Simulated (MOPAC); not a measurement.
# C5H12S (SMILES CCCCSC): RM1

Aim: the vertical ionisation energy of C5H12S at RM1, from 2 runs. 

The results are computed with MOPAC 23.2.5.

8 further runs of the same task are left out: 8 set aside as unsound or not needed.

### Step 1. The molecule

C5H12S: 18 atoms, total charge 0, spin state singlet. SMILES: `CCCCSC`. The shape was relaxed beforehand at RM1. This is one conformer, not always the lowest.

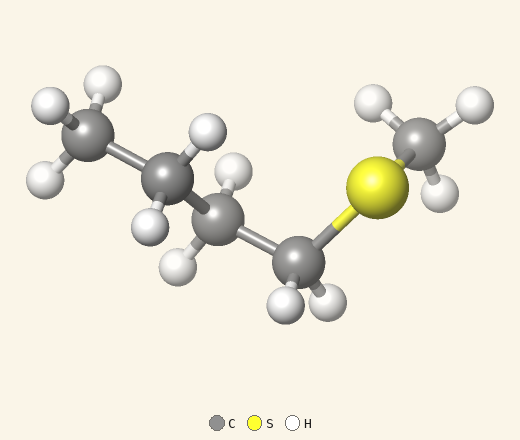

Viewed from a chosen angle; carbon grey, sulfur yellow, hydrogen white.

### Step 2. The harmonic vibrations at RM1

The input, run.mop:

```
rm1 thermo force threads=1 aux(precision=6)
butyl methyl sulfide

C      1.086685 +1    -0.510398 +1     2.317683 +1
C      1.213426 +1    -0.274046 +1     0.821713 +1
C     -0.026837 +1    -0.780340 +1     0.089550 +1
C      0.063184 +1    -0.542243 +1    -1.406432 +1
S     -0.006865 +1     1.210317 +1    -1.858825 +1
C     -1.747367 +1     1.580164 +1    -1.638700 +1
H      0.223127 +1     0.014015 +1     2.751660 +1
H      0.968230 +1    -1.575346 +1     2.564586 +1
H      1.974368 +1    -0.157798 +1     2.862650 +1
H      1.372324 +1     0.805450 +1     0.613586 +1
H      2.125447 +1    -0.773270 +1     0.431083 +1
H     -0.164627 +1    -1.867150 +1     0.282459 +1
H     -0.943467 +1    -0.310134 +1     0.504388 +1
H      1.020517 +1    -0.907749 +1    -1.824305 +1
H     -0.731040 +1    -1.088721 +1    -1.947572 +1
H     -1.924025 +1     2.584870 +1    -2.039115 +1
H     -2.042015 +1     1.578710 +1    -0.585011 +1
H     -2.391853 +1     0.878777 +1    -2.177275 +1
```

The run is started by

```sh
$ mopac run.mop
```

run.out, cut to the lines that bear on the results:

```text
MOPAC v23.2.5
RM1 CALCULATION RESULTS
[...]
           Empirical Formula: C5 H12 S  =    18 atoms
      MOLECULAR POINT GROUP   :   C1
[...]
 DIPOLE           X         Y         Z       TOTAL
 POINT-CHG.    -0.224     0.107    -0.118     0.275
 HYBRID        -0.618     1.273    -0.237     1.435
 SUM           -0.842     1.379    -0.355     1.655
          GRADIENT NORM =   0.00891
[...]
          ZERO POINT ENERGY      98.216 KCAL/MOL
[...]
 FREQUENCY            22.80         S  5 -- C  6         +19.4% (999.0%)      0.2%
[...]
 FREQUENCY            75.93         C  1 -- C  2         +23.1% (867.4%)      0.0%
[...]
 FREQUENCY          3059.83         C  6 -- H 16         +68.3% ( 84.9%)     99.3%
[...]
 FREQUENCY          3064.19         C  6 -- H 18         +57.4% ( 77.8%)     98.3%
[...]
 FREQUENCY          3083.92         C  1 -- H  9         +35.4% ( 57.9%)     96.2%
[...]
 FREQUENCY          3105.31         C  6 -- H 17         +37.6% ( 59.6%)     96.9%
[...]
   TEMP. (K)   PARTITION FUNCTION   H.O.F.    ENTHALPY  HEAT CAPACITY ENTROPY
                                   KCAL/MOL   CAL/MOLE    CAL/K/MOL  CAL/K/MOL
 298.00  VIB.     0.9762D+03                  3749.0449    23.9460    26.2599
         ROT.     0.2939D+06                   888.2803     2.9808    28.0016
         INT.     0.2869D+09                  4637.3252    26.9269    54.2615
         TRA.     0.1028D+28                  1480.4672     4.9680    39.8387
         TOT.                      -28.308    6117.7924    31.8949    94.1002
 200.00  VIB.     0.1148D+03                  1807.8779    16.0454    18.4655
         ROT.     0.1616D+06                   596.1613     2.9808    26.8130
[...]
           FORCE CONSTANT IN CARTESIAN COORDINATES (Millidynes/A)
    ATOM   CHEMICAL       X               Y               Z
   NUMBER   SYMBOL  FORCE CONSTANT  FORCE CONSTANT  FORCE CONSTANT
      1       C        7.892012        7.872192        7.761454
      2       C        8.046015        7.866586        7.778512
      3       C        8.007935        7.887153        7.748878
      4       C        7.250276        7.552624        5.582635
      5       S        1.328294        3.304883        3.822797
      6       C        7.399466        6.242649        6.525016
      7       H        1.371653        1.526917        3.554032
      8       H        1.376156        1.570346        3.502022
      9       H        1.336107        4.535546        0.570317
     10       H        1.250498        1.776658        3.295405
[...]
 * JOB ENDED NORMALLY *
[...]
```

It took 0.2 s on 1 thread of Intel Xeon 6975P-C (Granite Rapids), shared host.

### Step 3. The doublet cation: the energy at RM1

The input, run.mop:

```
RM1 1SCF DISP CHARGE=1 AUX(PRECISION=9) THREADS=1


C      1.086685 1    -0.510398 1     2.317683 1
C      1.213426 1    -0.274046 1     0.821713 1
C     -0.026837 1    -0.780340 1     0.089550 1
C      0.063184 1    -0.542243 1    -1.406432 1
S     -0.006865 1     1.210317 1    -1.858825 1
C     -1.747367 1     1.580164 1    -1.638700 1
H      0.223127 1     0.014015 1     2.751660 1
H      0.968230 1    -1.575346 1     2.564586 1
H      1.974368 1    -0.157798 1     2.862650 1
H      1.372324 1     0.805450 1     0.613586 1
H      2.125447 1    -0.773270 1     0.431083 1
H     -0.164627 1    -1.867150 1     0.282459 1
H     -0.943467 1    -0.310134 1     0.504388 1
H      1.020517 1    -0.907749 1    -1.824305 1
H     -0.731040 1    -1.088721 1    -1.947572 1
H     -1.924025 1     2.584870 1    -2.039115 1
H     -2.042015 1     1.578710 1    -0.585011 1
H     -2.391853 1     0.878777 1    -2.177275 1
```

The run is started by

```sh
$ mopac run.mop
```

run.out, cut to the lines that bear on the results:

```text
MOPAC v23.2.5
RM1 CALCULATION RESULTS
[...]
           Empirical Formula: C5 H12 S  =    18 atoms
      MOLECULAR POINT GROUP   :   C1
[...]
     SCF FIELD WAS ACHIEVED
[...]
                              SUM =        166.96190 KCAL/MOL = FINAL HEAT OF FORMATION
          TOTAL ENERGY            =       -978.05494 EV
          ELECTRONIC ENERGY       =      -4354.83268 EV
          CORE-CORE REPULSION     =       3376.77773 EV
          COSMO AREA              =        156.04 SQUARE ANGSTROMS
          COSMO VOLUME            =        150.40 CUBIC ANGSTROMS
          IONIZATION POTENTIAL    =         15.007692 EV
          ALPHA SOMO LUMO (EV)    =        -15.008 -5.509
          BETA  SOMO LUMO (EV)    =        -15.013 -8.055
          NO. OF ALPHA ELECTRONS  =         19
          NO. OF BETA  ELECTRONS  =         18
          MOLECULAR WEIGHT        =        104.2098         POINT GROUP:  C1
[...]
              NET ATOMIC CHARGES AND DIPOLE CONTRIBUTIONS
  ATOM NO.   TYPE          CHARGE      No. of ELECS.   s-Pop       p-Pop
    1          C          -0.189944        4.1899     1.15538     3.03457
    2          C          -0.117840        4.1178     1.16913     2.94871
    3          C          -0.113307        4.1133     1.17123     2.94208
    4          C          -0.422848        4.4228     1.22989     3.19296
    5          S           0.931682        5.0683     1.88980     3.17852
    6          C          -0.528402        4.5284     1.21092     3.31749
    7          H           0.070365        0.9296     0.92964
    8          H           0.083061        0.9169     0.91694
    9          H           0.090110        0.9099     0.90989
   10          H           0.044027        0.9560     0.95597
   11          H           0.086167        0.9138     0.91383
   12          H           0.126088        0.8739     0.87391
[...]
 DIPOLE           X         Y         Z       TOTAL
 POINT-CHG.    -0.857     2.782    -4.507     5.366
 HYBRID        -1.278    -0.816     0.185     1.528
 SUM           -2.135     1.966    -4.323     5.207
[...]
                    (S**2)  =    0.764949
[...]
 * JOB ENDED NORMALLY *
[...]
```

Run time: 0.04 s. Hardware: 1 thread of Intel Xeon 6975P-C (Granite Rapids), shared host.

### Step 4. Outcome

Level: RM1.

| quantity | value |
| --- | --- |
| run 2, RM1: heat of formation | -28.3 kcal/mol |
| run 2, RM1: lowest harmonic wavenumber | 23 cm⁻¹ |
| run 2, RM1: highest harmonic wavenumber | 3105 cm⁻¹ |
| run 2, RM1: zero-point energy | 410.9 kJ/mol |
| doublet cation: total energy | -35.94286 Eh |
| doublet cation: HOMO energy (over α and β) | -15.01 eV |
| doublet cation: LUMO energy (over α and β) | -8.05 eV |
| doublet cation: heat of formation | 167.0 kcal/mol |
| doublet cation: ⟨S²⟩ | 0.765 |
| vertical ionisation energy (to the doublet cation) | 8.468 eV |

What this shows: The vertical ionisation energy comes to 8.47 eV (817 kJ/mol). All 48 modes (run 2, RM1) are real, though the softest (23 cm⁻¹) is within numerical noise.
